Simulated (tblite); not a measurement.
# CHN3Se (SMILES c1nn[se]n1): levels of theory compared

Wanted: a comparison of 3 runs (GFN2-xTB, GFN1-xTB, IPEA1-xTB) of CHN3Se. The job is set up through a Python script.

Program for the calculation: tblite 0.8.0.

13 further runs of the same task are left out: 13 set aside as unsound or not needed.

**1. The system as given**

CHN3Se: 6 atoms, total charge 0, spin state singlet. As SMILES, `c1nn[se]n1`. One bond was lengthened or shortened from a relaxed shape.

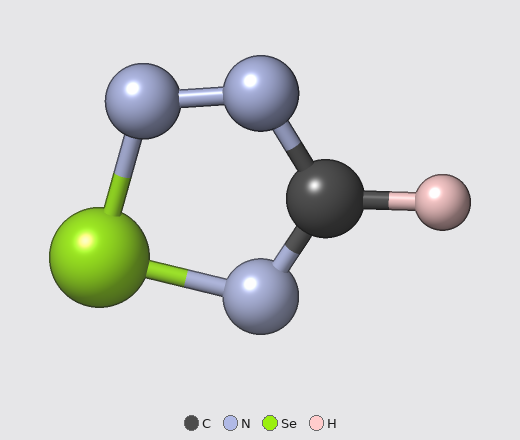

Viewed from a chosen angle; carbon dark grey, nitrogen light blue, selenium green, hydrogen pink.

**2. Energy and forces at GFN2-xTB (run 1)**

Input file run.py:

```python
# GFN2-xTB energy and gradient
import json
import numpy as np
from tblite.interface import Calculator

symbols = ["C", "N", "N", "Se", "N", "H"]
numbers = np.array([6, 7, 7, 34, 7, 1])
positions = np.array([
    [0.220181, 0.540381, 0.176511],
    [0.378941, -0.619139, 0.828151],
    [-0.158209, -1.607189, 0.279201],
    [-0.994969, -1.109689, -1.257479],
    [-0.465939, 0.525411, -0.939509],
    [0.704250, 1.587330, 0.622330],
]) / 0.52917721

tb = Calculator("GFN2-xTB", numbers, positions, charge=0, uhf=0)
tb.set("verbosity", 0)
tb.set("accuracy", 0.1)
res = tb.singlepoint()

print(f"E(total): {res.get('energy') * 27.211386:.8f} eV")
eps = np.atleast_2d(res.get("orbital-energies")) * 27.211386
occ = np.atleast_2d(res.get("orbital-occupations"))
filled = occ.sum(axis=0) if eps.shape[0] == 1 else occ[0]
homo = np.nonzero(filled > 0.5)[0].max()
print(f"HOMO {eps[0, homo]:.4f} eV")
if homo + 1 < eps.shape[1]:
    print(f"LUMO {eps[0, homo + 1]:.4f} eV, gap {eps[0, homo + 1] - eps[0, homo]:.4f} eV")
mu = res.get("dipole") * 2.541746
print(f"|mu|: {np.linalg.norm(mu):.4f} D, components " + " ".join(f"{c:.4f}" for c in mu))
q = res.get("charges")
g = res.get("gradient")
print("atom     charge      dE/dx        dE/dy        dE/dz   (Eh/bohr)")
for i, s in enumerate(symbols):
    print(f"{s:<2}{i + 1:<3} {q[i]:9.4f} {g[i, 0]:12.7f} {g[i, 1]:12.7f} {g[i, 2]:12.7f}")
print(f"gradient norm {np.linalg.norm(g):.6f} Eh/bohr")
out = {k: np.asarray(res.get(k)).tolist() for k in ("energy", "gradient", "charges", "dipole", "orbital-energies", "orbital-occupations")}
out.update(symbols=symbols, positions=(positions * 0.529177210903).tolist())
json.dump(out, open("results.json", "w"))
```

Launch:

```bash
$ python run.py
```

Output:

```text
E(total): -395.68157380 eV
HOMO -11.0564 eV
LUMO -8.8097 eV, gap 2.2467 eV
|mu|: 1.4870 D, components -0.6832 0.4065 -1.2567
atom     charge      dE/dx        dE/dy        dE/dz   (Eh/bohr)
C 1      0.1278   -0.0203002   -0.0457376   -0.0188140
N 2     -0.0967   -0.0018646   -0.0037614   -0.0013804
N 3     -0.1130   -0.0005564   -0.0012133   -0.0006629
Se4      0.2460    0.0001690   -0.0003887    0.0004290
N 5     -0.2180   -0.0027404   -0.0038699   -0.0029232
H 6      0.0538    0.0252926    0.0549710    0.0233514
gradient norm 0.084368 Eh/bohr
```

Wall time 0.31 s (1 thread of Intel Xeon at 2.50GHz (Skylake/Cascade Lake), shared host).

**3. Energy and forces at GFN1-xTB (run 2)**

Input file calc.py:

```python
"""GFN1-xTB energy and gradient"""
import json
import numpy as np
from tblite.interface import Calculator
from tblite.interface import symbols_to_numbers

geometry = """
C      0.220181     0.540381     0.176511
N      0.378941    -0.619139     0.828151
N     -0.158209    -1.607189     0.279201
Se    -0.994969    -1.109689    -1.257479
N     -0.465939     0.525411    -0.939509
H      0.704250     1.587330     0.622330
"""
lines = [l.split() for l in geometry.strip().splitlines()]
symbols = [l[0] for l in lines]
numbers = np.array(symbols_to_numbers(symbols))
positions = np.array([l[1:4] for l in lines], float) / 0.5291772

calc = Calculator("GFN1-xTB", numbers, positions, charge=0, uhf=0)
calc.set("accuracy", 0.1)
sp = calc.singlepoint()

print(f"E(total): {sp.get('energy') * 2625.4996:.8f} kJ/mol")
eps = np.atleast_2d(sp.get("orbital-energies")) * 27.211386
occ = np.atleast_2d(sp.get("orbital-occupations"))
filled = occ.sum(axis=0) if eps.shape[0] == 1 else occ[0]
homo = np.nonzero(filled > 0.5)[0].max()
print(f"HOMO {eps[0, homo]:.4f} eV")
if homo + 1 < eps.shape[1]:
    print(f"LUMO {eps[0, homo + 1]:.4f} eV, gap {eps[0, homo + 1] - eps[0, homo]:.4f} eV")
mu = sp.get("dipole") * 2.541746
print(f"Dipole moment: {np.linalg.norm(mu):.4f} D, components " + " ".join(f"{c:.4f}" for c in mu))
q = sp.get("charges")
g = sp.get("gradient")
print("atom     charge      dE/dx        dE/dy        dE/dz   (Eh/bohr)")
for i, s in enumerate(symbols):
    print(f"{s:<2}{i + 1:<3} {q[i]:9.4f} {g[i, 0]:12.7f} {g[i, 1]:12.7f} {g[i, 2]:12.7f}")
print(f"gradient norm {np.linalg.norm(g):.6f} Eh/bohr")
out = {k: np.asarray(sp.get(k)).tolist() for k in ("energy", "gradient", "charges", "dipole", "orbital-energies", "orbital-occupations")}
out.update(symbols=symbols, positions=(positions * 0.529177210903).tolist())
json.dump(out, open("results.json", "w"))
```

Launch:

```bash
$ python calc.py
```

Output:

```text
------------------------------------------------------------
  cycle        total energy    energy error   density error
------------------------------------------------------------
      1     -14.63340436354  -1.4725642E+01   8.5394532E-01
      2     -14.44068703222   1.9271733E-01   6.9743985E-01
      3     -14.95943674121  -5.1874971E-01   5.0061789E-01
      4     -15.46807856917  -5.0864183E-01   1.4322736E-01
      5     -15.48012282500  -1.2044256E-02   8.8959206E-02
      6     -15.48250606213  -2.3832371E-03   2.7596032E-02
      7     -15.48302314312  -5.1708099E-04   4.0881194E-03
      8     -15.48304090574  -1.7762627E-05   1.9030492E-03
      9     -15.48304269989  -1.7941411E-06   6.5536202E-04
     10     -15.48304278193  -8.2047745E-08   8.2467339E-05
     11     -15.48304279284  -1.0910863E-08   6.0558385E-05
     12     -15.48304279377  -9.2482288E-10   1.3322487E-05
     13     -15.48304279387  -9.8909325E-11   1.4028625E-06
------------------------------------------------------------

 total:                                   0.005 sec
E(total): -40650.72266208 kJ/mol
HOMO -11.5509 eV
LUMO -8.8891 eV, gap 2.6617 eV
Dipole moment: 1.5590 D, components -0.7697 0.2209 -1.3376
atom     charge      dE/dx        dE/dy        dE/dz   (Eh/bohr)
C 1      0.2544   -0.0108378   -0.0581426    0.0008656
N 2     -0.1616   -0.0030238    0.0072208   -0.0070228
N 3     -0.1291   -0.0033278    0.0035619   -0.0067829
Se4      0.3057    0.0061675    0.0106643    0.0065446
N 5     -0.2983   -0.0148786   -0.0198365   -0.0174337
H 6      0.0289    0.0259006    0.0565321    0.0238292
gradient norm 0.096058 Eh/bohr
```

Wall time 0.25 s (1 thread of Intel Xeon at 2.50GHz (Skylake/Cascade Lake), shared host).

**4. Energy and forces at IPEA1-xTB (run 3)**

Input file run.py:

```python
import json
import numpy as np
from tblite.interface import Calculator

symbols = ["C", "N", "N", "Se", "N", "H"]
numbers = np.array([6, 7, 7, 34, 7, 1])
positions = np.array([  # bohr
    [0.416082, 1.021172, 0.333557],
    [0.716095, -1.170003, 1.564979],
    [-0.298972, -3.037147, 0.527613],
    [-1.880219, -2.097008, -2.376291],
    [-0.880497, 0.992883, -1.775415],
    [1.330840, 2.999619, 1.176033],
])

calculator = Calculator("IPEA1-xTB", numbers, positions, charge=0, uhf=0)
calculator.set("verbosity", 0)
calculator.set("accuracy", 0.1)
calculator.add("spin-polarization", 1.0)
res = calculator.singlepoint()

print(f"Total energy: {res.get('energy') * 2625.4996:.8f} kJ/mol")
eps = np.atleast_2d(res.get("orbital-energies")) * 27.211386
occ = np.atleast_2d(res.get("orbital-occupations"))
filled = occ.sum(axis=0) if eps.shape[0] == 1 else occ[0]
homo = np.nonzero(filled > 0.5)[0].max()
print("  MO   occupation   energy/eV")
for i in range(max(0, homo - 4), min(eps.shape[1], homo + 5)):
    print(f"{i + 1:4d} {filled[i]:10.4f} {eps[0, i]:12.4f}")
mu = res.get("dipole") * 2.541746
print(f"dipole: {np.linalg.norm(mu):.4f} D, components " + " ".join(f"{c:.4f}" for c in mu))
q = res.get("charges")
g = res.get("gradient")
print("atom     charge      dE/dx        dE/dy        dE/dz   (Eh/bohr)")
for i, s in enumerate(symbols):
    print(f"{s:<2}{i + 1:<3} {q[i]:9.4f} {g[i, 0]:12.7f} {g[i, 1]:12.7f} {g[i, 2]:12.7f}")
print(f"gradient norm {np.linalg.norm(g):.6f} Eh/bohr")
out = {k: np.asarray(res.get(k)).tolist() for k in ("energy", "gradient", "charges", "dipole", "orbital-energies", "orbital-occupations")}
out.update(symbols=symbols, positions=(positions * 0.529177210903).tolist())
json.dump(out, open("results.json", "w"))
```

Launch:

```bash
$ python run.py
```

Output:

```text
Total energy: -46687.68070106 kJ/mol
  MO   occupation   energy/eV
   9     1.0000     -14.1462
  10     1.0000     -13.8177
  11     1.0000     -12.8117
  12     1.0000     -12.5467
  13     1.0000     -11.8856
  14     0.0000      -8.6768
  15     0.0000      -7.5151
  16     0.0000      -5.7288
  17     0.0000      -5.5868
dipole: 1.4823 D, components -0.4854 0.8773 -1.0918
atom     charge      dE/dx        dE/dy        dE/dz   (Eh/bohr)
C 1      0.1308   -0.0157398   -0.0755762   -0.0017350
N 2     -0.1318    0.0120677    0.0142866    0.0154948
N 3     -0.1375   -0.0101910   -0.0066959   -0.0146426
Se4      0.2893   -0.0037075    0.0031002   -0.0070806
N 5     -0.2231   -0.0209397   -0.0189704   -0.0275273
H 6      0.0723    0.0385102    0.0838557    0.0354908
gradient norm 0.135349 Eh/bohr
```

It took 0.37 s on 1 thread of Intel Xeon at 2.50GHz (Skylake/Cascade Lake), shared host.

**5. Overview of the runs**

```
run      level  spin polarization  energy (Eh)  dipole moment (D)  HOMO energy (eV)  LUMO energy (eV)  wall time
  1   GFN2-xTB                  –   -14.541030               1.49            -11.06             -8.81     0.31 s
  2   GFN1-xTB                  –   -15.483043               1.56            -11.55             -8.89     0.25 s
  3  IPEA1-xTB                  1   -17.782399               1.48            -11.89             -8.68     0.37 s
```

**6. What came out**

| quantity | value |
| --- | --- |
| run 3: total energy | -17.78240 Eh |
| run 3: dipole moment | 1.48 D |
| run 3: HOMO energy | -11.89 eV |
| run 3: LUMO energy | -8.68 eV |
| run 3: HOMO–LUMO gap | 3.21 eV |
| run 3: largest force on an atom | 5.084 eV/Å |

In words: The dipole moment (its size) runs from 1.48 D (IPEA1-xTB) to 1.56 D (GFN1-xTB). The HOMO–LUMO gap runs from 2.25 eV (GFN2-xTB) to 3.21 eV (IPEA1-xTB). Force-field and semi-empirical energies have zeros of their own, so their totals don't compare. All runs together took 0.93 s, the longest 0.37 s.
